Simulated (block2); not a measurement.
**C2H4Si (SMILES [H][Si]([H])([H])C#C), step by step**

Aim: the energy (singlet C2H4Si, DMRG-CASCI(10 orbitals)/cc-pVDZ), then the energy (doublet C2H4Si−, DMRG-CASCI(10 orbitals)/cc-pVDZ), then a single-point energy (singlet C2H4Si, DMRG-CASCI(10 orbitals)/cc-pVDZ) of C2H4Si. 

The results are computed with block2 0.5.4.

## 1. The structure to begin with

C2H4Si: 7 atoms, total charge 0, spin state singlet. SMILES: `[H][Si]([H])([H])C#C`. The shape is that of a GFN2-xTB optimisation.

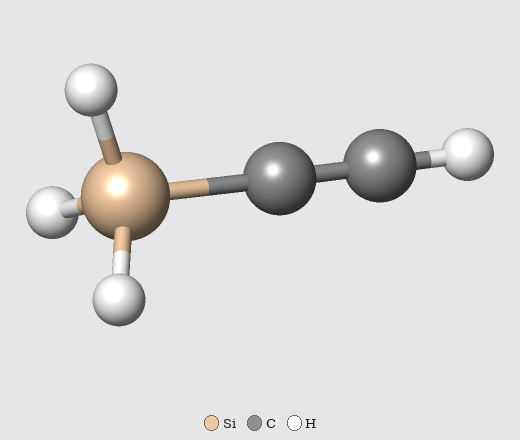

The structure, seen from a chosen angle (silicon light orange, carbon grey, hydrogen white).

## 2. A single-point energy at DMRG-CASCI(10 orbitals)/cc-pVDZ (start occupation bias 0.3) (run 1)

prepare.py

```python
from pyscf import ao2mo, gto, mcscf, mp, scf
from pyscf.tools import fcidump

mol = gto.M(atom="""
Si    -0.001310     0.003080    -1.091050
C     -0.008950     0.001360     0.757280
C      0.000000    -0.004760     1.959370
H      0.006250    -0.009300     3.011790
H      1.393830     0.007600    -1.537640
H     -0.698780     1.206490    -1.549220
H     -0.691030    -1.204480    -1.550540
""", basis="cc-pvdz", spin=0, verbose=3)
print("nao = %d" % (mol.nao))
mf = scf.RHF(mol)
mf.conv_tol = 1e-10
mf.max_cycle = 200
mf.kernel()
if not mf.converged:
    mf = mf.newton().run(mf.mo_coeff, mf.mo_occ)
print("E(SCF) = %.10f" % (mf.e_tot))
occ_no, mo = mcscf.addons.make_natural_orbitals(mp.MP2(mf, frozen=7).run())
mf.mo_coeff = mo
cas = mcscf.CASCI(mf, 10, 10)
h1, ecore = cas.get_h1eff()
fcidump.from_integrals("FCIDUMP", h1, cas.get_h2eff(), 10, 10, nuc=ecore, ms=0)
ci = mcscf.CASCI(mf, 10, (5, 5))
ci.fix_spin_(ss=0)
ci.fcisolver.conv_tol = 1e-10
ci.fcisolver.max_cycle = 200
ci.kernel()
print("exact diagonalisation = %.10f" % (ci.e_tot))
```

dmrg.conf

```
sym c1
orbitals FCIDUMP
nelec 10
spin 0
irrep 1
occ 2 2 2 2 2 0 0 0 0 0
cbias 0.3
schedule
0 50 1E-09 1E-04
4 100 1E-09 1E-05
8 100 1E-10 0.0
end
maxiter 14
sweep_tol 1E-06
noreorder
mem 2g
num_thrds 1
prefix ./tmp
outputlevel 2
onepdm
```

Command:

```sh
$ python prepare.py && block2main dmrg.conf
```

The log of the run:

```text
$ python prepare.py
nao = 66
converged SCF energy = -366.93549850732
E(SCF) = -366.9354985073
E(RMP2) = -367.287579401264  E_corr = -0.352080893944218
E(SCS-RMP2) = -367.291255309499  E_corr = -0.355756802179237
CASCI E = -367.039501453192  E(CI) = -19.9901643923606  S^2 = 0.0000000
exact diagonalisation = -367.0395014532

$ block2main dmrg.conf

[... 80 lines left out ...]
 <-- Site =    6-   7 .. Mmps =   31 Ndav =   2 E =   -367.0311209342 Error = 0.00e+00 FLOPS = 1.32e+09 Tdav = 0.00 T = 0.01
[... 33 lines left out ...]
 <-- Site =    8-   9 .. Mmps =    3 Ndav =   1 E =   -367.0389516187 Error = 0.00e+00 FLOPS = 5.43e+08 Tdav = 0.00 T = 0.00
[... 24 lines left out ...]
 --> Site =    7-   8 .. Mmps =   63 Ndav =   1 E =   -367.0394376881 Error = 6.76e-15 FLOPS = 1.17e+09 Tdav = 0.00 T = 0.01
[... 33 lines left out ...]
 --> Site =    5-   6 .. Mmps =  100 Ndav =   4 E =   -367.0394562551 Error = 6.71e-08 FLOPS = 2.78e+09 Tdav = 0.03 T = 0.07
[... 33 lines left out ...]
 --> Site =    3-   4 .. Mmps =  100 Ndav =   4 E =   -367.0394563503 Error = 2.26e-24 FLOPS = 2.91e+09 Tdav = 0.02 T = 0.04
[... 46 lines left out ...]
 <-- Site =    5-   6 .. Nterms =            9 Error =  0.000000000000/ 0.000000000000 FLOPS = 2.59e+09 Tmult = 0.00 T = 0.00
 <-- Site =    4-   5 .. Nterms =           11 Error =  0.000000000000/ 0.000000000000 FLOPS = 3.79e+09 Tmult = 0.00 T = 0.01
 <-- Site =    3-   4 .. Nterms =           13 Error =  0.000000000000/ 0.000000000000 FLOPS = 2.21e+09 Tmult = 0.00 T = 0.01
 <-- Site =    2-   3 .. Nterms =           15 Error =  0.000000000000/ 0.000000000000 FLOPS = 1.55e+09 Tmult = 0.00 T = 0.01
 <-- Site =    1-   2 .. Nterms =           17 Error =  0.000000000000/ 0.000000000000 FLOPS = 1.10e+09 Tmult = 0.00 T = 0.01
 <-- Site =    0-   1 .. Nterms =           19 Error =  0.000000000000/ 0.000000000000 FLOPS = 7.83e+08 Tmult = 0.00 T = 0.01
[... 7 lines left out ...]
NPDM Sorting | Nsites =    10 | Nmaxops =  2 | DotSite = 2 | SymbolFree = T | Compressed = T | LowMem = F | Mem = 800 B
 Site =     0 ..  T = 0.000
 Site =     1 ..  T = 0.000
 Site =     2 ..  T = 0.000
 Site =     3 ..  T = 0.000
 Site =     4 ..  T = 0.000
 Site =     5 ..  T = 0.000
 Site =     6 ..  T = 0.000
 Site =     7 ..  T = 0.000
 Site =     8 ..  T = 0.000
Ttotal =      0.000

DMRG OCC =   1.999 1.990 1.980 1.942 1.940 0.058 0.058 0.013 0.013 0.006
```

Wall time 5.1 s (1 thread of Arm Neoverse V2, shared host); peak memory 0.18 GiB.

## 3. The doublet anion: the energy at DMRG-CASCI(10 orbitals)/cc-pVDZ (start occupation bias 0.1) (run 3)

make_fcidump.py

```python
from pyscf import ao2mo, gto, mcscf, mp, scf
from pyscf.tools import fcidump

geom = """
Si    -0.00247554     0.00582036    -2.06178569
C     -0.01691305     0.00257003     1.43105180
C      0.00000000    -0.00899510     3.70267268
H      0.01181079    -0.01757445     5.69145824
H      2.63395696     0.01436192    -2.90571848
H     -1.32050282     2.27993567    -2.92760151
H     -1.30585744    -2.27613732    -2.93009595
"""
mol = gto.M(
    atom=geom,
    basis="cc-pvdz",
    unit="bohr",
    charge=-1,
    spin=1,
    verbose=3,
)
print("basis functions = %d" % (mol.nao))
mf = scf.ROHF(mol)
mf.conv_tol = 1e-10
mf.max_cycle = 200
mf.kernel()
if not mf.converged:
    mf = mf.newton().run(mf.mo_coeff, mf.mo_occ)
print("SCF energy = %.10f" % (mf.e_tot))
# natural orbitals of MP2 give a compact matrix product state
occ_no, mo = mcscf.addons.make_natural_orbitals(mp.MP2(mf.to_uhf(), frozen=7).run())
mf.mo_coeff = mo
# FCIDUMP for the DMRG program
cas = mcscf.CASCI(mf, 10, 11)
h1, ecore = cas.get_h1eff()
fcidump.from_integrals("FCIDUMP", h1, cas.get_h2eff(), 10, 11, nuc=ecore, ms=1)
# exact diagonalisation in the same space
ci = mcscf.CASCI(mf, 10, (6, 5))
ci.fix_spin_(ss=0.75)
ci.fcisolver.conv_tol = 1e-10
ci.fcisolver.max_cycle = 200
ci.kernel()
print("exact diagonalisation = %.10f" % (ci.e_tot))
```

input.conf

```
sym c1
orbitals FCIDUMP
nelec 11
spin 1
irrep 1
occ 2 2 2 2 2 1 0 0 0 0
cbias 0.1
schedule
0 25 1E-07 1E-04
3 50 1E-07 1E-04
7 100 1E-07 1E-05
9 100 1E-08 0.0
end
maxiter 15
sweep_tol 1E-06
fiedler
mem 2g
num_thrds 1
prefix ./tmp
outputlevel 1
onepdm
```

Command:

```sh
$ python make_fcidump.py && block2main input.conf
```

The log of the run:

```text
$ python make_fcidump.py
basis functions = 66
converged SCF energy = -366.807978753054
SCF energy = -366.8079787531
E(UMP2) = -367.175161499955  E_corr = -0.367182746901274
E(SCS-UMP2) = -367.175158719245  E_corr = -0.367179966191645
CASCI E = -366.894235069587  E(CI) = -19.9442194017748  S^2 = 0.7500000
exact diagonalisation = -366.8942350696

$ block2main input.conf

[... 33 lines left out ...]
integral sym error =            0
[... 45 lines left out ...]
Final canonical form =  CRRRRRRRRR 0
DMRG Energy = -366.894230783463456
npdm string = ['(C+D)0']

Build NPDM MPO | Nsites =    10 | Nmaxops =  2 | SymbolFree = T | Cutoff = 0.00e+00
 Site =     0 /    10 .. L =        4 R =        1 M =            0 Tmid = 0.000 T = 0.000
 Site =     1 /    10 .. L =        4 R =       19 M =           19 Tmid = 0.000 T = 0.000
 Site =     2 /    10 .. L =        4 R =       17 M =           17 Tmid = 0.000 T = 0.000
 Site =     3 /    10 .. L =        4 R =       15 M =           15 Tmid = 0.000 T = 0.000
 Site =     4 /    10 .. L =        4 R =       13 M =           13 Tmid = 0.000 T = 0.000
 Site =     5 /    10 .. L =        4 R =       11 M =           11 Tmid = 0.000 T = 0.000
 Site =     6 /    10 .. L =        4 R =        9 M =            9 Tmid = 0.000 T = 0.000
 Site =     7 /    10 .. L =        4 R =        7 M =            7 Tmid = 0.000 T = 0.000
 Site =     8 /    10 .. L =        4 R =        5 M =            5 Tmid = 0.000 T = 0.000
 Site =     9 /    10 .. L =        1 R =        4 M =            4 Tmid = 0.000 T = 0.000
Ttotal =      0.000

Expectation | Direction =  forward | BRA bond dimension =  100 | KET bond dimension =  100
Time elapsed =      0.036
NPDM Sorting | Nsites =    10 | Nmaxops =  2 | DotSite = 2 | SymbolFree = T | Compressed = T | LowMem = F | Mem = 800 B
Ttotal =      0.000

DMRG OCC =   1.999 1.991 1.978 1.961 1.946 1.005 0.056 0.033 0.019 0.012
```

Run time: 6.5 s. Hardware: 1 thread of Arm Neoverse V2, shared host; peak memory 0.19 GiB.

## 4. The distorted shape: a single-point energy at DMRG-CASCI(10 orbitals)/cc-pVDZ (start occupation bias 0.3) (run 5)

integrals.py

```python
from pyscf import ao2mo, gto, mcscf, mp, scf
from pyscf.tools import fcidump

mol = gto.M(atom="""
Si    -0.79332214     0.00325789    -1.80863231
C     -0.80775965     0.00000756     1.68420518
C     -0.79084660    -0.01155756     3.95582606
H     -0.77903582    -0.02013692     5.94461163
H      2.63395696     0.01436192    -2.90571848
H     -2.11134943     2.27737320    -2.67444813
H     -2.09670405    -2.27869979    -2.67694256
""", basis="cc-pvdz", unit="bohr", verbose=3)
print("basis functions          = %d" % (mol.nao))
mf = scf.RHF(mol)
mf.conv_tol = 1e-10
mf.max_cycle = 200
mf.kernel()
if not mf.converged:
    mf = mf.newton().run(mf.mo_coeff, mf.mo_occ)
print("SCF energy               = %.10f" % (mf.e_tot))
occ_no, mo = mcscf.addons.make_natural_orbitals(mp.MP2(mf, frozen=7).run())
mf.mo_coeff = mo
cas = mcscf.CASCI(mf, 10, 10)
h1, ecore = cas.get_h1eff()
fcidump.from_integrals("FCIDUMP", h1, cas.get_h2eff(), 10, 10, nuc=ecore, ms=0)
ci = mcscf.CASCI(mf, 10, (5, 5))
ci.fix_spin_(ss=0)
ci.fcisolver.conv_tol = 1e-10
ci.fcisolver.max_cycle = 200
ci.kernel()
print(f"E(FCI)                   = {ci.e_tot:.10f}")
```

block.conf

```
sym c1
orbitals FCIDUMP
nelec 10
spin 0
irrep 1
occ 2 2 2 2 2 0 0 0 0 0
cbias 0.3
schedule
0 50 1E-07 1E-04
2 75 1E-07 1E-04
4 100 1E-07 1E-05
6 100 1E-08 0.0
end
maxiter 12
sweep_tol 1E-06
gaopt default
mem 1g
num_thrds 1
prefix ./tmp
outputlevel 1
onepdm
```

Command:

```sh
$ python integrals.py && block2main block.conf
```

The log of the run:

```text
$ python integrals.py
basis functions          = 66
converged SCF energy = -366.89824573099
SCF energy               = -366.8982457310
E(RMP2) = -367.252261431276  E_corr = -0.354015700285754
E(SCS-RMP2) = -367.256241116587  E_corr = -0.357995385597578
CASCI E = -367.013071751846  E(CI) = -19.7063008483964  S^2 = 0.0000000
E(FCI)                   = -367.0130717518

$ block2main block.conf

[... 33 lines left out ...]
integral sym error =            0
[... 36 lines left out ...]
Final canonical form =  LLLLLLLLLC 8
DMRG Energy = -367.013071181498617
npdm string = ['(C+D)0']

Build NPDM MPO | Nsites =    10 | Nmaxops =  2 | SymbolFree = T | Cutoff = 0.00e+00
 Site =     0 /    10 .. L =        4 R =        1 M =            0 Tmid = 0.000 T = 0.000
 Site =     1 /    10 .. L =        4 R =       19 M =           19 Tmid = 0.000 T = 0.000
 Site =     2 /    10 .. L =        4 R =       17 M =           17 Tmid = 0.000 T = 0.000
 Site =     3 /    10 .. L =        4 R =       15 M =           15 Tmid = 0.000 T = 0.000
 Site =     4 /    10 .. L =        4 R =       13 M =           13 Tmid = 0.000 T = 0.000
 Site =     5 /    10 .. L =        4 R =       11 M =           11 Tmid = 0.000 T = 0.000
 Site =     6 /    10 .. L =        4 R =        9 M =            9 Tmid = 0.000 T = 0.000
 Site =     7 /    10 .. L =        4 R =        7 M =            7 Tmid = 0.000 T = 0.000
 Site =     8 /    10 .. L =        4 R =        5 M =            5 Tmid = 0.000 T = 0.000
 Site =     9 /    10 .. L =        1 R =        4 M =            4 Tmid = 0.000 T = 0.000
Ttotal =      0.000

Expectation | Direction = backward | BRA bond dimension =  100 | KET bond dimension =  100
Time elapsed =      0.040
NPDM Sorting | Nsites =    10 | Nmaxops =  2 | DotSite = 2 | SymbolFree = T | Compressed = T | LowMem = F | Mem = 800 B
Ttotal =      0.000

DMRG OCC =   1.991 1.966 1.977 1.943 1.941 0.060 0.059 0.034 0.015 0.015
```

It took 5.3 s on 1 thread of Arm Neoverse V2, shared host; peak memory 0.18 GiB.

## 5. What came out

| quantity | value |
| --- | --- |
| run 1, DMRG-CASCI(10 orbitals)/cc-pVDZ: total energy | -367.03950 Eh |
| doublet anion: total energy | -366.89423 Eh |
| distorted shape: total energy | -367.01307 Eh |
